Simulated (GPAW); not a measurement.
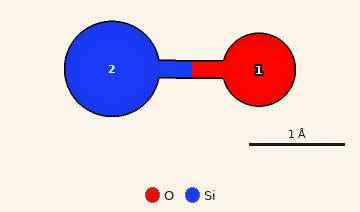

**Figure 1.** The input geometry (ball-and-stick view, seen on its broad side; atoms are numbered from 1 in the order of the input). Bond lengths as drawn: O–Si 1.56 Å.

Run report: SiO, geometry relaxation

- system: SiO, SMILES O=[Si]
- method: revPBE/dzp, RKS, dispersion D3(0), scalar-relativistic datasets (GPAW 26.7.0)

The atoms were displaced at random from an optimised geometry.

## Input file (molecule.py)
```python
from ase import Atoms
from ase.calculators.mixing import SumCalculator
from ase.io import write
from ase.optimize.sciopt import SciPyFminCG
from dftd3.ase import DFTD3
from gpaw import GPAW

system = Atoms(['O', 'Si'],
    positions=[[ -0.742535,   0.135144,  -0.357609],
               [  0.620384,  -0.231735,   0.301643]])
system.center(vacuum=5.0)

gpaw_calc = GPAW(mode='lcao',
                 symmetry='off',
                 basis='dzp',
                 maxiter=80,
                 occupations={'name': 'fermi-dirac', 'width': 0.02},
                 xc='revPBE',
                 h=0.28,
                 convergence={'energy': 1e-06, 'eigenstates': 1e-10},
                 txt='molecule.txt')
system.calc = SumCalculator([DFTD3(method='revPBE', damping='d3zero'), gpaw_calc])

opt = SciPyFminCG(system, trajectory='molecule.traj')
converged = opt.run(fmax=0.05, steps=100)
print('Converged:', converged)
print(f'Final energy = {system.get_potential_energy():.5f} eV')
print(f'r(Si1-O0) = {system.get_distance(1, 0):.4f} Ang')
write('relaxed.xyz', system)
```

Hardware: 1 thread of AMD EPYC (Zen 3), 189 GiB of memory available, shared host.

Run as:
```bash
OMP_NUM_THREADS=1 python molecule.py
```

## The program's output
```
Step     Time          Energy          fmax
SciPyFminCG:    0 00:00:00       -8.695378        4.043852
SciPyFminCG:    1 00:00:12       -9.102838        3.780182
SciPyFminCG:    2 00:00:19       -9.239693        2.350840
SciPyFminCG:    3 00:00:26       -9.278237        1.487566
SciPyFminCG:    4 00:00:28       -9.300286        0.521809
SciPyFminCG:    5 00:00:31       -9.304031        0.424786
SciPyFminCG:    6 00:00:34       -9.305705        0.310883
SciPyFminCG:    7 00:00:35       -9.306614        0.060808
SciPyFminCG:    8 00:00:37       -9.306649        0.044285
Converged: True
Final energy = -9.30665 eV
r(Si1-O0) = 1.5544 Ang
```

## Trajectory as extended XYZ (Å, eV, eV/Å), 9 frames, from step=0 to step=8
```
2
Properties=species:S:1:pos:R:3:forces:R:3 step=0 energy=-8.69538
O     5.0000    5.3669    5.0000    2.5474   2.4969   1.9050
Si    6.3629    5.0000    5.6593   -0.0314   0.0138  -0.0010
2
Properties=species:S:1:pos:R:3:forces:R:3 step=1 energy=-9.10284
O     5.0718    5.4373    5.0537   -0.8272   3.4774  -1.1687
Si    6.3620    5.0004    5.6592    3.2709  -1.1049   1.5396
2
Properties=species:S:1:pos:R:3:forces:R:3 step=2 energy=-9.23969
O     5.0946    5.4927    5.0665   -1.0876  -0.5357  -1.2166
Si    6.3870    4.9920    5.6711    1.9975  -0.7972   0.9492
2
Properties=species:S:1:pos:R:3:forces:R:3 step=3 energy=-9.27824
O     5.0845    5.4878    5.0552    1.2085  -0.8534   0.1552
Si    6.4055    4.9846    5.6799    0.3729  -0.1598   0.1921
2
Properties=species:S:1:pos:R:3:forces:R:3 step=4 energy=-9.30029
O     5.0973    5.4734    5.0525    0.4352   0.1317   0.2560
Si    6.4189    4.9791    5.6865    0.3083  -0.1337   0.1618
2
Properties=species:S:1:pos:R:3:forces:R:3 step=5 energy=-9.30403
O     5.1036    5.4753    5.0561   -0.1054   0.0309   0.0232
Si    6.4233    4.9772    5.6888    0.3520  -0.1535   0.1816
2
Properties=species:S:1:pos:R:3:forces:R:3 step=6 energy=-9.30571
O     5.1031    5.4760    5.0571    0.2459  -0.1399   0.1288
Si    6.4291    4.9747    5.6918    0.0470  -0.0366   0.0343
2
Properties=species:S:1:pos:R:3:forces:R:3 step=7 energy=-9.30661
O     5.1064    5.4744    5.0594   -0.0150  -0.0079   0.0163
Si    6.4328    4.9728    5.6939    0.0397  -0.0334   0.0318
2
Properties=species:S:1:pos:R:3:forces:R:3 step=8 energy=-9.30665
O     5.1062    5.4743    5.0597    0.0366  -0.0153   0.0197
Si    6.4334    4.9724    5.6943    0.0048  -0.0203   0.0141
```

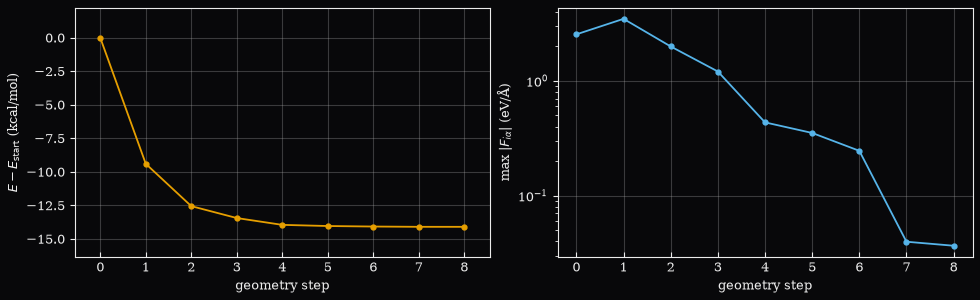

**Figure 2.** Progress of the relaxation, step by step (steps are counted from 0). Over 8 geometry steps the energy falls by 14.1 kcal/mol. Largest force component: 2.5 eV/Å at the start, 0.037 eV/Å at the end. No atom moves by more than 0.005 Å after the best rigid fit.

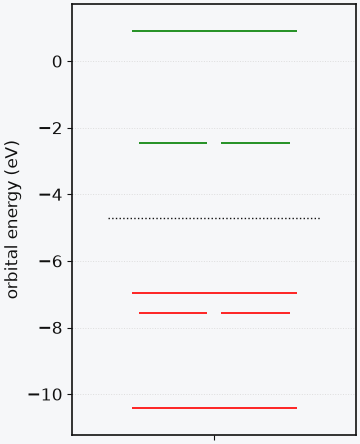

**Figure 3.** Orbital energies near the frontier; the dotted line parts filled from empty levels, and levels within 0.02 eV of each other stand side by side. Highest filled −6.96 eV, lowest empty −2.46 eV, 4.50 eV apart.

## Key numbers

| quantity | value |
| --- | --- |
| outcome | converged |
| energy relative to the program's reference atoms | −9.3066 eV |
| dispersion energy | −0.000008 hartree |
| basis functions | 26 |
| largest force | 0.044 eV/Å |
| HOMO | −6.96 eV |
| LUMO | −2.46 eV |
| dipole moment | 2.64 D |
| wall time | 48 s |
| peak memory | 0.23 GiB |

## Notes

Settings chosen away from the usual ones: conv set to {"energy": 1e-06, "eigenstates": 1e-10}; h set to 0.28 (from 0.2). On so coarse a grid the energy depends on the position of the molecule, which gives spurious forces.
